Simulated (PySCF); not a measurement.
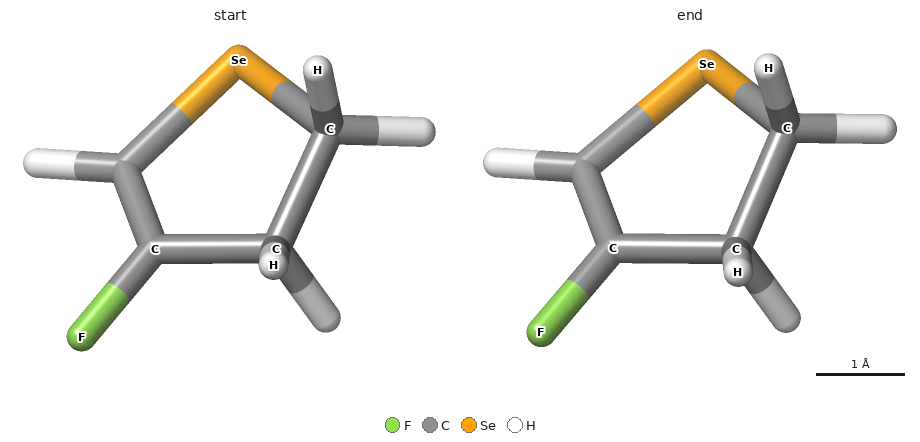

The structure of C4H5FSe before (left) and after (right) a relaxation, at one scale.

A stick model, seen at a tilt.

The start comes from GFN2-xTB. Its atoms were then displaced at random by about 0.01 Å.

All numbers below come from PBE0-D3(BJ)/def2-SVP geometry optimisation, gas phase in PySCF 2.14.0, density-fitted response routines. 

Summarise the run.

Answer. The Se atom moves most after the best rigid fit: 0.12 Å. By element the largest moves are Se 0.12 Å, F 0.11 Å, H 0.11 Å, C 0.04 Å. Some distances before and after: C–Se 1.845 → 1.897 Å, C–Se 2.007 → 1.976 Å, C–H 1.069 → 1.097 Å, C–H 1.087 → 1.106 Å. Over 5 geometry steps the energy falls by 9.52 kJ/mol.

The PBE0-D3(BJ)/def2-SVP geometry optimisation behind this (11 atoms in its input) took 36 s on one thread of Intel Xeon Platinum 8488C, with a peak memory of 0.54 GiB. The host was shared with other jobs.
